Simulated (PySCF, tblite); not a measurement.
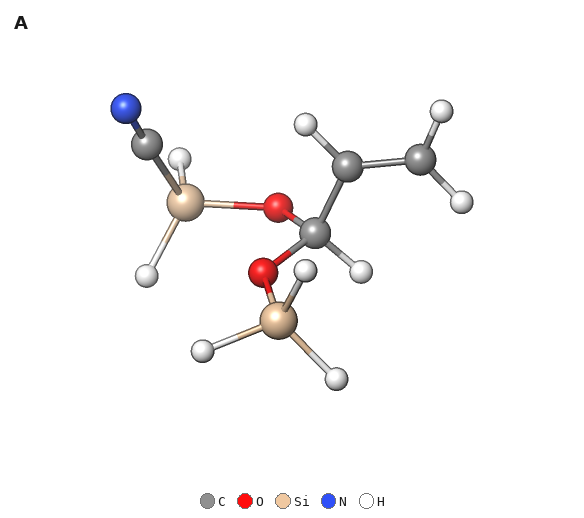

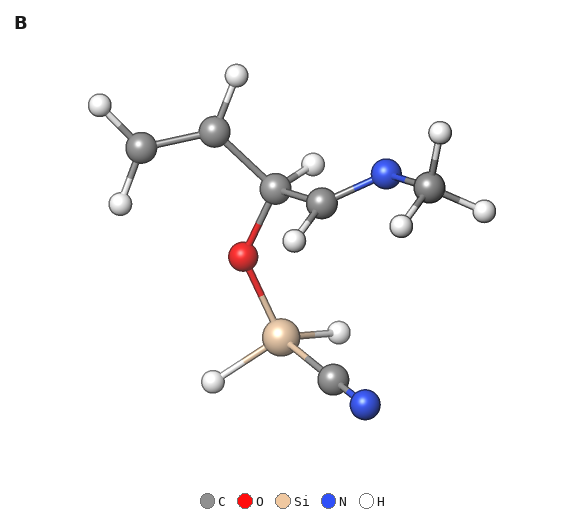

Two related species, optimised with GFN2-xTB; properties computed with PySCF 2.14.0. Both: charge 0, singlet.

### What are A and B?

A is C4H9NO2Si2 (C=C[C@@H](O[SiH3])O[SiH2]C#N), B is C6H10N2OSi (C=C[C@@H](/C=N/C)O[SiH2]C#N).

Compare them. With PBE0/pcSseg-1: dipole moment (D), HOMO–LUMO gap (eV), HOMO energy (Kohn–Sham orbital) (eV).

```
                            quantity      A      B
                   dipole moment (D)   3.37   2.10
                  HOMO–LUMO gap (eV)   7.61   6.21
HOMO energy (Kohn–Sham orbital) (eV)  −8.28  −7.37
```

Each is one conformer, and GFN2-xTB frequency runs at these geometries show minima.

The geometry is semi-empirical. Around Si such bond lengths and angles can be off by a tenth of an ångström or more and by several degrees, and values that hang on the shape move with them.

Timing: 4 timed runs behind this (inputs of 18 to 20 atoms) took 1.4 to 91 s of wall time each, on one thread of Arm Neoverse N1. The hosts were shared, so the times are rough.
